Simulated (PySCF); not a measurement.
# C₄H₃ClO: a look at the electrons, part 3 of 3

For C₄H₃ClO, the scripts below pull one bond apart with RHF, UHF and CASSCF, localise its valence orbitals and compute its lowest excited states.

PySCF 2.14.0; Gaussian basis, gas phase.

## (6) Excited states (HF/6-311+g**)

Input file input.py:

```python
import numpy as np
from pyscf import gto, scf, dft, tdscf
from pyscf.scf import atom_ks, atom_hf
from scipy.linalg import block_diag

def solve(mol, dm0=None, hcore=None):
    mf = scf.UHF(mol) if mol.spin else scf.RHF(mol)
    mf = mf.density_fit(auxbasis='def2-universal-jkfit')
    mf.conv_tol, mf.max_cycle = 1e-8, 80
    if hcore is not None:
        mf.get_hcore = lambda *args: hcore
    mf.kernel(dm0)
    if not mf.converged:
        mf = mf.newton().run(mf.mo_coeff, mf.mo_occ, max_cycle=30)
    assert mf.converged, 'SCF not converged'
    return mf

mol = gto.M(atom='''
C     -2.58120    -0.45902    -0.44001
C     -1.69255     0.15055     0.07814
C     -0.60298     0.89148     0.68622
C      0.68829     0.58309    -0.01741
O      1.39489     1.33510    -0.59620
Cl     1.09719    -1.13262     0.08574
H     -3.37058    -0.98959    -0.88209
H     -0.79368     1.96585     0.61554
H     -0.51649     0.60098     1.73692
''', basis='6-311+g**', charge=0, spin=0, verbose=4)
mf = solve(mol)
td = mf.TDA()
td.nstates, td.singlet, td.conv_tol = 6, True, 1e-5
td.kernel()
td.analyze()
x, y = np.array([p[0] for p in td.xy]), np.array([p[1] + 0 * p[0] for p in td.xy])
f, mu = td.oscillator_strength(), td.transition_dipole()
nto = [td.get_nto(state=i + 1, verbose=4) for i in range(len(td.e))]
# spherically averaged free atoms, for the promolecule
atm = scf.atom_hf.get_atm_nrhf(mol)
pro = block_diag(*[(atm[a[0]][2] * atm[a[0]][3]) @ atm[a[0]][2].T for a in mol._atom])
np.savez('result.npz', e=td.e, f=f, ok=td.converged, w=[n[0] for n in nto], nto=[n[1] for n in nto], x=x, y=y, c=mf.mo_coeff, occ=mf.mo_occ, eps=mf.mo_energy, pro=pro, mu=mu)
```

The run is started by

```console
OMP_NUM_THREADS=1 python input.py
```

Log:

```text
[ENV] PYSCF_TMPDIR <dir>
[ENV] PYSCF_MAX_MEMORY 1375
[INPUT] verbose = 4
[INPUT] num. atoms = 9
[INPUT] num. electrons = 52
[INPUT] charge = 0
[INPUT] spin (= nelec alpha-beta = 2S) = 0
[INPUT] symmetry False subgroup None
[INPUT] Mole.unit = angstrom
[INPUT] Symbol           X                Y                Z      unit          X                Y                Z       unit  Magmom
[INPUT]  1 C     -2.581200000000  -0.459020000000  -0.440010000000 AA   -4.877761072727  -0.867422085698  -0.831498392070 Bohr   0.0
[INPUT]  2 C     -1.692550000000   0.150550000000   0.078140000000 AA   -3.198455952133   0.284498268053   0.147663199374 Bohr   0.0
[INPUT]  3 C     -0.602980000000   0.891480000000   0.686220000000 AA   -1.139467058590   1.684653045527   1.296767861199 Bohr   0.0
[INPUT]  4 C      0.688290000000   0.583090000000  -0.017410000000 AA    1.300679594277   1.101880405973  -0.032900131829 Bohr   0.0
[INPUT]  5 O      1.394890000000   1.335100000000  -0.596200000000 AA    2.635960073895   2.522973348907  -1.126654715466 Bohr   0.0
[INPUT]  6 Cl     1.097190000000  -1.132620000000   0.085740000000 AA    2.073388606612  -2.140341603205   0.162025117920 Bohr   0.0
[INPUT]  7 H     -3.370580000000  -0.989590000000  -0.882090000000 AA   -6.369473080937  -1.870054075608  -1.666908517218 Bohr   0.0
[INPUT]  8 H     -0.793680000000   1.965850000000   0.615540000000 AA   -1.499837830545   3.714918101976   1.163202018715 Bohr   0.0
[INPUT]  9 H     -0.516490000000   0.600980000000   1.736920000000 AA   -0.976024646077   1.135687606341   3.282303100280 Bohr   0.0

nuclear repulsion = 249.627820137879
number of shells = 76
number of NR pGTOs = 251
number of NR cGTOs = 158
basis = 6-311+g**
ecp = {}

******** <class 'pyscf.df.df_jk.DFRHF'> ********
method = DFRHF
initial guess = minao
damping factor = 0
level_shift factor = 0
DIIS = <class 'pyscf.scf.diis.CDIIS'>
diis_start_cycle = 1
diis_space = 8
diis_damp = 0
SCF conv_tol = 1e-08
SCF conv_tol_grad = None
SCF max_cycles = 80
direct_scf = False
Set gradient conv threshold to 0.0001
Initial guess from minao.
******** <class 'pyscf.df.df.DF'> ********
auxbasis = def2-universal-jkfit
init E= -688.828331329507
  HOMO = -0.284254486874085  LUMO = 0.0191309255138573  gap/eV = 8.25554
cycle= 1 E= -687.386103169475  delta_E= 1.44  |g|= 0.87  |ddm|= 6.25
  HOMO = -0.42016402448913  LUMO = 0.0132957053559603  gap/eV = 11.79504
cycle= 2 E= -687.469244617274  delta_E= -0.0831  |g|= 0.759  |ddm|= 10.2
  HOMO = -0.415161216116081  LUMO = 0.0569603357902313  gap/eV = 12.84708
cycle= 3 E= -687.576370399615  delta_E= -0.107  |g|= 0.0844  |ddm|= 3.87
  HOMO = -0.411615448407539  LUMO = 0.0596886221226192  gap/eV = 12.82484
cycle= 4 E= -687.579111995477  delta_E= -0.00274  |g|= 0.039  |ddm|= 0.653
  HOMO = -0.41221931605976  LUMO = 0.0597325250906297  gap/eV = 12.84246
cycle= 5 E= -687.579667761766  delta_E= -0.000556  |g|= 0.0118  |ddm|= 0.195
  HOMO = -0.413002846017436  LUMO = 0.0596929424418579  gap/eV = 12.86271
cycle= 6 E= -687.579775786991  delta_E= -0.000108  |g|= 0.00594  |ddm|= 0.175
  HOMO = -0.412659862696373  LUMO = 0.059786091884791  gap/eV = 12.85591
cycle= 7 E= -687.579801346855  delta_E= -2.56e-05  |g|= 0.00287  |ddm|= 0.0805
  HOMO = -0.412572752948  LUMO = 0.0598349512932102  gap/eV = 12.85487
cycle= 8 E= -687.579805539548  delta_E= -4.19e-06  |g|= 0.000686  |ddm|= 0.0231
  HOMO = -0.412580342640101  LUMO = 0.0598469563916144  gap/eV = 12.85540
cycle= 9 E= -687.579805866626  delta_E= -3.27e-07  |g|= 0.000193  |ddm|= 0.00923
  HOMO = -0.412561719357632  LUMO = 0.0598513727852065  gap/eV = 12.85502
cycle= 10 E= -687.579805888046  delta_E= -2.14e-08  |g|= 5.43e-05  |ddm|= 0.00272
  HOMO = -0.41256078413665  LUMO = 0.0598517981760338  gap/eV = 12.85500
cycle= 11 E= -687.57980589026  delta_E= -2.21e-09  |g|= 1.79e-05  |ddm|= 0.000651
  HOMO = -0.412562909011056  LUMO = 0.0598516422063952  gap/eV = 12.85505
Extra cycle  E= -687.579805890478  delta_E= -2.18e-10  |g|= 9.22e-06  |ddm|= 0.000201
converged SCF energy = -687.579805890478

******** <class 'pyscf.tdscf.rhf.TDA'> for <class 'pyscf.df.df_jk.DFRHF'> ********
nstates = 6 singlet
deg_eia_thresh = 1.000e-03
wfnsym = None
conv_tol = 1e-05
eigh lindep = 1e-12
eigh level_shift = 0
eigh max_cycle = 100

Excitation energies (eV)
[5.75710475 6.44988354 6.84364528 6.89951967 8.27195022 8.32568192]

** Singlet excitation energies and oscillator strengths **
Excited State   1:      5.75710 eV    215.36 nm  f=0.0017
      22 -> 30       -0.14283
      22 -> 31       -0.10580
      22 -> 32        0.23656
      22 -> 35        0.22558
      24 -> 30        0.13455
      24 -> 31        0.10373
      24 -> 32       -0.22553
      24 -> 35       -0.21595
      26 -> 30        0.12323
      26 -> 32       -0.19751
      26 -> 35       -0.16091
Excited State   2:      6.44988 eV    192.23 nm  f=0.0002
      25 -> 28       -0.11290
      25 -> 29        0.20397
      25 -> 30        0.17257
      25 -> 32       -0.29001
      25 -> 34        0.12679
      25 -> 38        0.18138
      25 -> 39       -0.14746
      25 -> 43        0.19314
      25 -> 47        0.21960
      25 -> 48        0.16580
      26 -> 46        0.13867
Excited State   3:      6.84365 eV    181.17 nm  f=0.0022
      25 -> 30        0.16255
      25 -> 34        0.15813
      25 -> 39       -0.12271
      25 -> 40        0.16375
      25 -> 46        0.24880
      26 -> 29        0.16241
      26 -> 30        0.11797
      26 -> 32       -0.21011
      26 -> 38        0.13782
      26 -> 39       -0.10609
      26 -> 43        0.14512
      26 -> 47        0.15811
      26 -> 48        0.12130
Excited State   4:      6.89952 eV    179.70 nm  f=0.0004
      25 -> 32        0.13116
      26 -> 29       -0.11092
      26 -> 30        0.21003
      26 -> 32        0.13349
      26 -> 33       -0.12230
      26 -> 34        0.21526
      26 -> 35       -0.11103
      26 -> 39       -0.16140
      26 -> 40        0.20678
      26 -> 46        0.31774
      26 -> 52        0.10689
Excited State   5:      8.27195 eV    149.89 nm  f=0.0517
      25 -> 27       -0.58608
      25 -> 31        0.22237
      25 -> 33       -0.11774
      25 -> 37       -0.10696
      26 -> 27       -0.12362
Excited State   6:      8.32568 eV    148.92 nm  f=0.0659
      25 -> 27        0.12841
      26 -> 27       -0.58408
      26 -> 31        0.20946
      26 -> 33       -0.10790
      26 -> 37       -0.10320

** Transition electric dipole moments (AU) **
state          X           Y           Z        Dip. S.      Osc.
  1         0.0953      0.0334      0.0415      0.0119      0.0017
  2         0.0179      0.0113     -0.0248      0.0011      0.0002
  3         0.1102     -0.0284     -0.0102      0.0131      0.0022
  4         0.0136     -0.0359      0.0327      0.0025      0.0004
  5         0.1050     -0.4012      0.2887      0.2553      0.0517
  6         0.4453     -0.0121     -0.3530      0.3231      0.0659

** Transition velocity dipole moments (imaginary part, AU) **
state          X           Y           Z        Dip. S.      Osc.
  1         0.0148      0.0058      0.0010      0.0003      0.0008
  2         0.0023     -0.0015     -0.0009      0.0000      0.0000
  3         0.0266     -0.0110     -0.0086      0.0009      0.0024
  4         0.0010     -0.0062      0.0060      0.0001      0.0002
  5         0.0344     -0.0862      0.0693      0.0134      0.0295
  6         0.1086      0.0068     -0.0761      0.0176      0.0384

** Transition magnetic dipole moments (imaginary part, AU) **
state          X           Y           Z
  1        -0.6249     -0.6632      0.5504
  2         0.0685      0.0267      0.0579
  3         0.1120     -0.0014     -0.0071
  4        -0.0089      0.0561     -0.0500
  5         0.3619     -0.4492     -0.9101
  6        -0.0998      0.8533     -0.6315
State 1: 5.7571 eV  NTO largest component 0.9875832043260429
    occ-NTO: 0.608227 (MO #22) + -0.578416 (MO #24) + -0.470757 (MO #26)
    vir-NTO: -0.339913 (MO #30) + 0.565052 (MO #32) + 0.517277 (MO #35)
State 2: 6.44988 eV  NTO largest component 0.8409950811303774
    occ-NTO: 0.990087 (MO #25)
    vir-NTO: -0.313627 (MO #29) + 0.447307 (MO #32) + -0.345743 (MO #47)
State 3: 6.84365 eV  NTO largest component 0.5278104664076142
    occ-NTO: -0.433055 (MO #25) + 0.847067 (MO #26)
    vir-NTO: -0.377426 (MO #29) + 0.497579 (MO #32) + -0.303807 (MO #43) + 0.348223 (MO #46)
State 4: 6.89952 eV  NTO largest component 0.8411705126402866
    occ-NTO: 0.954110 (MO #26)
    vir-NTO: 0.340631 (MO #30) + 0.345096 (MO #34) + 0.332470 (MO #40) + 0.515730 (MO #46)
State 5: 8.27195 eV  NTO largest component 0.9878271528225865
    occ-NTO: 0.976841 (MO #25)
    vir-NTO: 0.852836 (MO #27) + -0.325386 (MO #31)
State 6: 8.32568 eV  NTO largest component 0.9736783262752704
    occ-NTO: 0.965696 (MO #26)
    vir-NTO: 0.863097 (MO #27) + -0.315298 (MO #31)
Spherically averaged atomic HF for {'H', 'C', 'Cl', 'O'}

******** <class 'pyscf.scf.atom_hf.AtomSphAverageRHF'> ********
method = AtomSphAverageRHF
initial guess = minao
damping factor = 0
level_shift factor = 0
DIIS = <class 'pyscf.scf.diis.CDIIS'>
diis_start_cycle = 1
diis_space = 8
diis_damp = 0
SCF conv_tol = 1e-09
SCF conv_tol_grad = None
SCF max_cycles = 50
direct_scf = True
direct_scf_tol = 1e-13
atom = C
Set gradient conv threshold to 3.16228e-05
init E= -37.2815014989398
cycle= 1 E= -37.3269058480366  delta_E= -0.0454  |g|=    0  |ddm|= 0.407
cycle= 2 E= -37.3376930233434  delta_E= -0.0108  |g|=    0  |ddm|= 0.276
cycle= 3 E= -37.3411075707924  delta_E= -0.00341  |g|=    0  |ddm|= 0.0796
cycle= 4 E= -37.3411143922161  delta_E= -6.82e-06  |g|=    0  |ddm|= 0.00663
cycle= 5 E= -37.3411151059786  delta_E= -7.14e-07  |g|=    0  |ddm|= 0.00178
cycle= 6 E= -37.3411151100676  delta_E= -4.09e-09  |g|=    0  |ddm|= 0.000166
cycle= 7 E= -37.3411151100691  delta_E= -1.5e-12  |g|=    0  |ddm|= 3.44e-06
Extra cycle  E= -37.3411151100691  delta_E= 7.11e-15  |g|=    0  |ddm|= 1.69e-07
Atomic HF for atom  C  converged. SCF energy = -37.3411151100691

******** <class 'pyscf.scf.atom_hf.AtomSphAverageRHF'> ********
method = AtomSphAverageRHF
initial guess = minao
damping factor = 0
level_shift factor = 0
DIIS = <class 'pyscf.scf.diis.CDIIS'>
diis_start_cycle = 1
diis_space = 8
diis_damp = 0
SCF conv_tol = 1e-09
SCF conv_tol_grad = None
SCF max_cycles = 50
direct_scf = True
direct_scf_tol = 1e-13
atom = O
Set gradient conv threshold to 3.16228e-05
init E= -74.2765023905708
cycle= 1 E= -74.2871513280603  delta_E= -0.0106  |g|=    0  |ddm|= 0.153
cycle= 2 E= -74.2884707718595  delta_E= -0.00132  |g|=    0  |ddm|= 0.0754
cycle= 3 E= -74.2888733532444  delta_E= -0.000403  |g|=    0  |ddm|= 0.0211
cycle= 4 E= -74.2888764542626  delta_E= -3.1e-06  |g|=    0  |ddm|= 0.00364
cycle= 5 E= -74.2888764618532  delta_E= -7.59e-09  |g|=    0  |ddm|= 0.000186
cycle= 6 E= -74.2888764619101  delta_E= -5.69e-11  |g|=    0  |ddm|= 2.1e-05
Extra cycle  E= -74.2888764619104  delta_E= -3.41e-13  |g|=    0  |ddm|= 1.55e-06
Atomic HF for atom  O  converged. SCF energy = -74.2888764619104

******** <class 'pyscf.scf.atom_hf.AtomSphAverageRHF'> ********
method = AtomSphAverageRHF
initial guess = minao
damping factor = 0
level_shift factor = 0
DIIS = <class 'pyscf.scf.diis.CDIIS'>
diis_start_cycle = 1
diis_space = 8
diis_damp = 0
SCF conv_tol = 1e-09
SCF conv_tol_grad = None
SCF max_cycles = 50
direct_scf = True
direct_scf_tol = 1e-13
atom = Cl
Set gradient conv threshold to 3.16228e-05
init E= -459.23532101695
cycle= 1 E= -459.273859508834  delta_E= -0.0385  |g|=    0  |ddm|= 0.209
cycle= 2 E= -459.273980832332  delta_E= -0.000121  |g|=    0  |ddm|= 0.0365
cycle= 3 E= -459.273988959713  delta_E= -8.13e-06  |g|=    0  |ddm|= 0.00891
cycle= 4 E= -459.273989290853  delta_E= -3.31e-07  |g|=    0  |ddm|= 0.00154
cycle= 5 E= -459.27398930019  delta_E= -9.34e-09  |g|=    0  |ddm|= 0.000465
cycle= 6 E= -459.273989300286  delta_E= -9.66e-11  |g|=    0  |ddm|= 4.31e-05
Extra cycle  E= -459.273989300287  delta_E= -4.55e-13  |g|=    0  |ddm|= 2.22e-06
Atomic HF for atom  Cl  converged. SCF energy = -459.273989300287

******** 1 electron system ********
Atomic HF for atom  H  converged. SCF energy = -0.499809815273281
```

Run time: 80 s. Hardware: 1 thread of Intel Xeon Platinum 8559C (Emerald Rapids), shared host; peak memory 0.32 GiB.

The free atoms at the end serve only for the promolecule density; their printed energies are not used.

## (7) Analysis of result.npz

CIS singlet states:

```csv
state,energy (eV),f,leading pair's weight
S1,5.76,0.002,0.99
S2,6.45,0.000,0.84
S3,6.84,0.002,0.53
S4,6.90,0.000,0.84
S5,8.27,0.052,0.99
S6,8.33,0.066,0.97
```

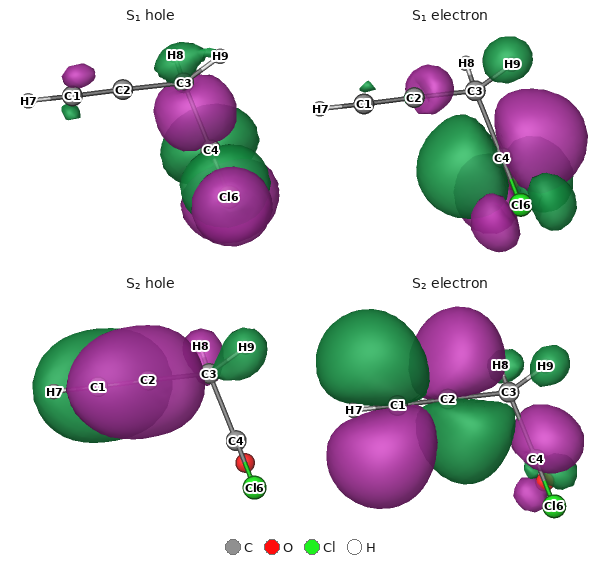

Leading natural transition orbitals (CIS singlet states).

> Describe these excited states.

By state:
- S₁: 5.76 eV (215 nm), f = 0.002 (dark); the leading pair carries 99 %; hole on O5 (63 %), Cl6 (15 %) and C4 (10 %), electron on C4 (44 %), O5 (33 %) and Cl6 (10 %); their centroids lie 0.4 Å apart.
- S₂: 6.45 eV (192 nm), f = 0.000 (dark); the leading pair carries 84 %; hole on C1 (46 %) and C2 (42 %), electron on C1 (41 %), C2 (34 %) and C3 (8 %); their centroids lie 0.1 Å apart.

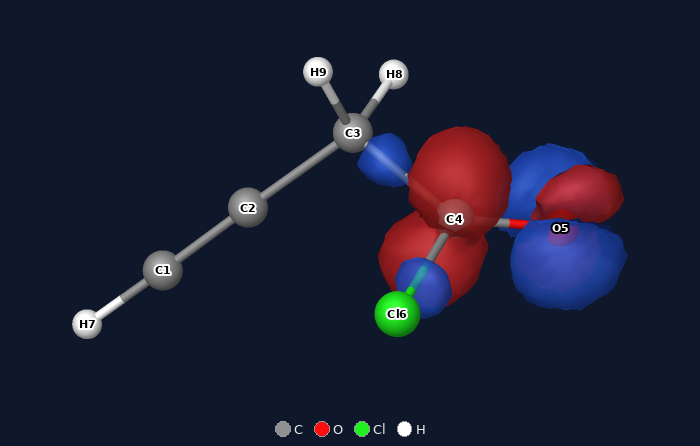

Unrelaxed difference density of S₁ less the ground state (CIS singlet states), ±0.1 e/Å³; red: gain, blue: loss.

> How does the charge move on excitation?

0.74 e is displaced in all, of which about 0.4 e passes between atoms: O5 (0.30 e) and Cl6 (0.05 e) lose electrons and C4 (0.34 e) gain them. The state: 5.76 eV (215 nm), f = 0.002 (dark); the leading pair carries 99 %; hole on O5 (63 %), Cl6 (15 %) and C4 (10 %), electron on C4 (44 %), O5 (33 %) and Cl6 (10 %); their centroids lie 0.4 Å apart.

## (8) What came out

What follows sums up all 3 parts.

```
                                                 quantity           value
  cost of the stretch to 5.0 Å, CASSCF and RHF (def2-svp)  3.0 and 6.4 eV
localised occupied orbitals above −45 eV (wB97X/def2-svp)              16
                 lowest singlet excitation (HF/6-311+g**)         5.76 eV
```

In words: RHF rises too steeply at long distance, since it keeps both electrons in one orbital and so mixes in ionic fragments. The geometry was not optimised at these levels.
